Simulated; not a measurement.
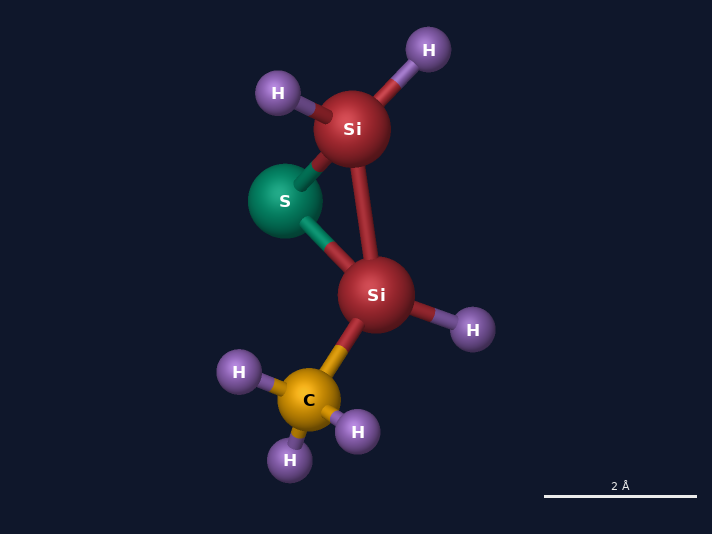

A ball-and-stick model of a molecule.

Computed geometry: PBE0-D4/def2-TZVP optimisation.

What does the picture show?

It has 10 atoms: 1 carbon, 6 hydrogen, 1 sulfur and 2 silicon (CH₆SSi₂). As SMILES it reads `C[Si@@H]1[SiH2]S1`. Independent rings (smallest set): 1 of 3 members. Among its groups: Si–H bond. This geometry has C1 symmetry. Coordination, clear cases only: 1 C tetrahedral.

The parts below concern this one geometry. Atoms keep their numbers from picture to picture.

Shape

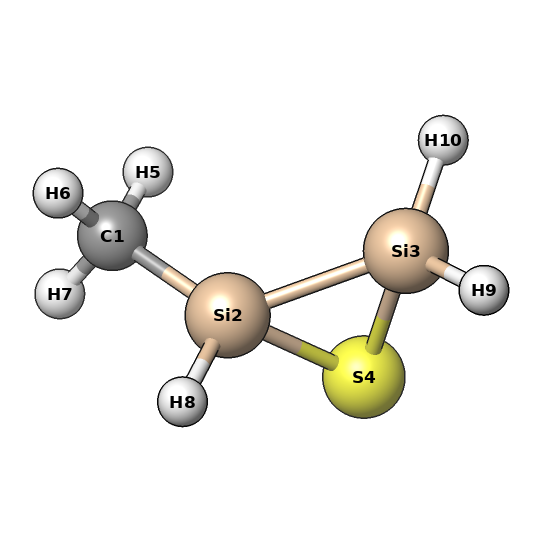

Give the bond lengths.

```tsv
bond	length (Å)	order
C1–Si2	1.862	single
C1–H5	1.091	single
C1–H6	1.093	single
C1–H7	1.093	single
Si2–Si3	2.246	single
Si2–S4	2.154	single
Si2–H8	1.484	single
Si3–S4	2.156	single
Si3–H9	1.483	single
Si3–H10	1.484	single
```

Vibrations

Harmonic vibrations computed with RKS PBE0-D4/def2-TZVP at a stationary point of the same level.

**How many vibrational modes are there, and where do they lie?**

24 modes: 142, 152, 185, 385, 432, 474, 563, 589, 600, 673, 686, 749, 801, 899, 944, 1272, 1442, 1445, 2224, 2227, 2242, 3051, 3134, 3152 cm⁻¹.

Electronic properties

Level of theory: RKS ωB97M-V/def2-TZVPP.

Predict the main results.

- dipole moment: 2.07 D
- HOMO energy (Kohn–Sham orbital): −8.99 eV
- LUMO energy (Kohn–Sham orbital): 1.56 eV
- HOMO–LUMO gap: 10.55 eV

Charges

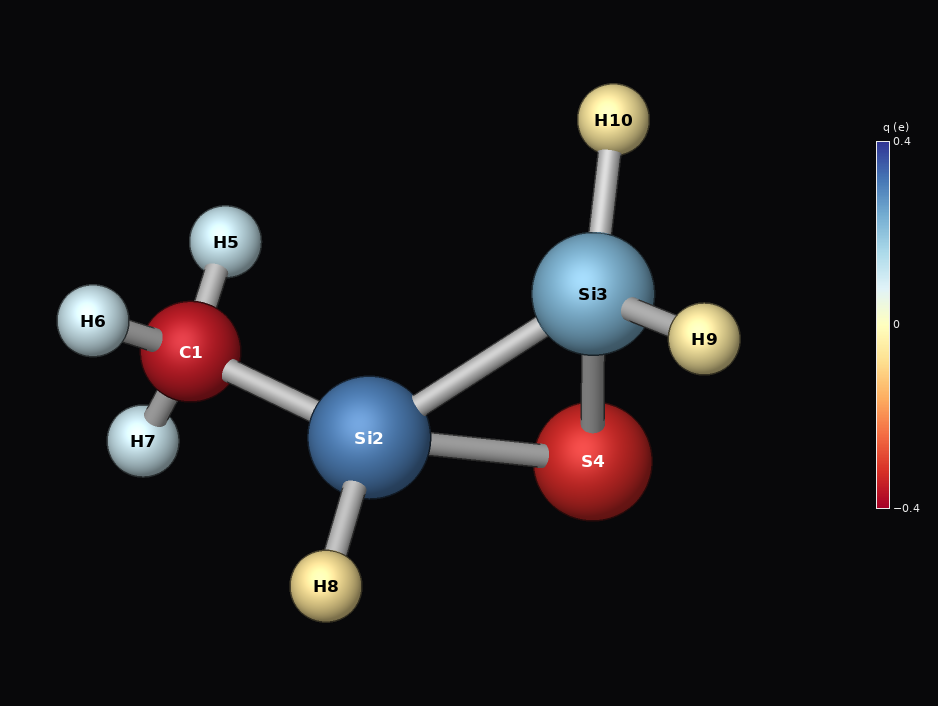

Atoms are coloured by their Mulliken charges. Level of theory: RKS B3LYP-D4/def2-TZVPP.

**Which atom carries the highest charge (most positive or least negative)?**

Si2 (0.30 e).

**And the lowest?**

C1 (−0.35 e).

Give the Mulliken charges atom by atom.

```json
{"atom": "C1", "value (e)": "−0.35"}
{"atom": "Si2", "value (e)": "0.30"}
{"atom": "Si3", "value (e)": "0.22"}
{"atom": "S4", "value (e)": "−0.33"}
{"atom": "H5", "value (e)": "0.11"}
{"atom": "H6", "value (e)": "0.10"}
{"atom": "H7", "value (e)": "0.11"}
{"atom": "H8", "value (e)": "−0.06"}
{"atom": "H9", "value (e)": "−0.05"}
{"atom": "H10", "value (e)": "−0.05"}
```

Mulliken values depend strongly on the basis set and can even reverse the polarity of a bond.

Wall time of the runs with 10 atoms in the input: B3LYP-D4/def2-TZVPP single point, 8.5 s; wB97M-V/def2-TZVPP single point, 21 s; PBE0-D4/def2-TZVP relaxation, 40 s; PBE0-D4/def2-TZVP vibrational analysis, 3.4 min. They ran on 2 threads of Arm Neoverse V1. Launch command: `dft run in.yaml --threads 2 --pin off --events-out ev --progress --plain --max-ram 4352MiB`. This isn't a like-for-like benchmark. The hosts were shared, so the times are rough. The program was a development build.
